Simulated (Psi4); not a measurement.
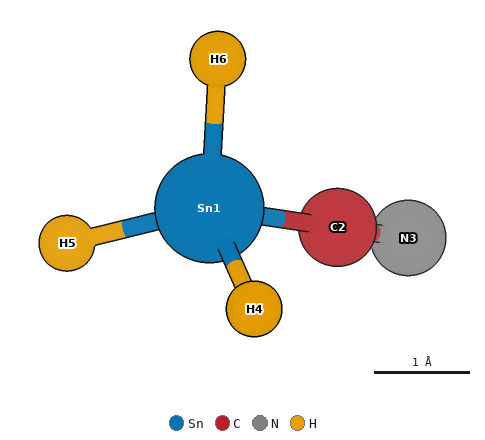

The structure as given in the input (ball-and-stick view, seen at a tilt; atoms are numbered from 1 in the order of the input). Sticks mark near contacts.

**Property calculation of CH₃NSn**

- system: CH₃NSn (Sn(CN)H3), multiplicity 2, SMILES [H][Sn]([H])([H])[C]#N
- method: revSCAN/STO-3G, RKS, ZORA (Psi4 1.11)

The geometry comes from this level: GFN2-xTB (4 decimals).

## Input (job.py)
```python
import psi4
from rdkit import Chem

psi4.set_memory(1600000000)
psi4.set_num_threads(1)
psi4.core.set_output_file('ch3nsn.out', False)

rd = Chem.SDMolSupplier('ch3nsn.sdf', removeHs=False, sanitize=False)[0]
xyz = rd.GetConformer().GetPositions()
atoms = '\n'.join(f'{a.GetSymbol()} {x:.4f} {y:.4f} {z:.4f}' for a, (x, y, z) in zip(rd.GetAtoms(), xyz))
molecule = psi4.geometry('0 2\n' + atoms + '\nsymmetry c1\nno_reorient\nno_com')

psi4.set_options({
    'basis': 'STO-3G',
    'scf_type': 'pk',
    'relativistic': 'zora',
})

E, wfn = psi4.energy('revscan', molecule=molecule, return_wfn=True)
psi4.oeprop(wfn, 'DIPOLE', 'QUADRUPOLE', 'MAYER_INDICES', 'LOWDIN_CHARGES')
print(f'total energy {E:.8f} hartree = {E * 27.211386:.5f} eV')
```

## File ch3nsn.sdf
```

     RDKit          3D

  6  5  0  0  0  0  0  0  0  0999 V2000
   -0.0105   -0.0061   -0.6429 Sn  0  0  0  0  0  4  0  0  0  0  0  0
    0.0210    0.0158    1.4423 C   0  0  0  0  0  0  0  0  0  0  0  0
    0.0431    0.0241    2.5844 N   0  0  0  0  0  0  0  0  0  0  0  0
    1.5627   -0.0050   -1.1511 H   0  0  0  0  0  0  0  0  0  0  0  0
   -0.8129    1.3543   -1.1327 H   0  0  0  0  0  0  0  0  0  0  0  0
   -0.8034   -1.3831   -1.1000 H   0  0  0  0  0  0  0  0  0  0  0  0
  2  1  1  0
  3  2  3  0
  4  1  1  0
  5  1  1  0
  6  1  1  0
M  END
$$$$
```

Hardware: 1 thread of Intel Xeon @ 2.80GHz (Skylake/Cascade Lake), 24 GiB of memory available, shared host.

Run as:
```bash
python job.py
```

## Output
```
qcelemental.exceptions.ValidationError: Inconsistent or unspecified chg/mult: sys chg: None, frag chg: [0.0], sys mult: None, frag mult: [2]
```

## What the run reported

| quantity | value |
| --- | --- |
| outcome | refused by the program |

## Diagnosis

Some settings of this run were drawn to be unusual or wrong (multiplicity set to 2 (from 1)). The program refused the input: “qcelemental.exceptions.ValidationError: Inconsistent or unspecified chg/mult: sys chg: None, frag chg: [0.0], sys mult: None, frag mult: [2]”

The Psi4 run behind this (6 atoms in its input) lasted 0.99 s of wall time on one thread of Intel Xeon at 2.8 GHz (Skylake/Cascade Lake). The machine was shared with other jobs.
